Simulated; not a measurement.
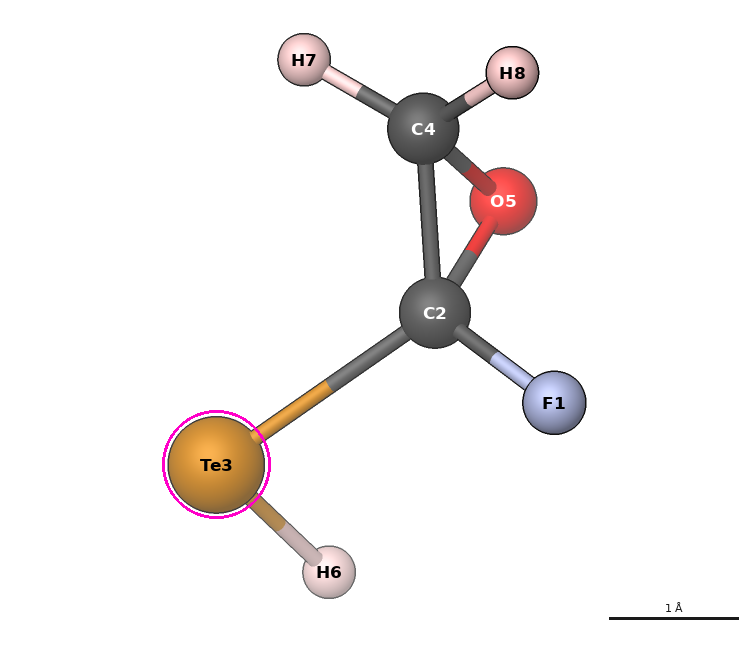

Orthographic view. Distant atoms are faded towards the background colour. The computed structure is the end point of a PBE0-D4/def2-TZVP optimisation. No frequency run is at hand to confirm it as a minimum.

> Which atoms are bonded to the circled atom?

The circled atom is Te3; it is bonded to C2, H6.

> Of C2 and O5, which is nearer the viewer?

C2; the bond to O5 points away from the viewer, so it looks shorter than its 1.37 Å.

> What is the shortest path along bonds from the circled atom to H8?

Te3–C2–C4–H8, 3 bonds; through space the two are 4.10 Å apart.

> Which atom is farthest from the viewer?

H6, 1.5 Å behind the mean position.

Timing: a run of the PBE0-D4/def2-TZVP relaxation behind this (8 atoms in its input) took 38 s (wall time) on 4 threads of Arm Neoverse V1. The host was shared, and the program was a development build.
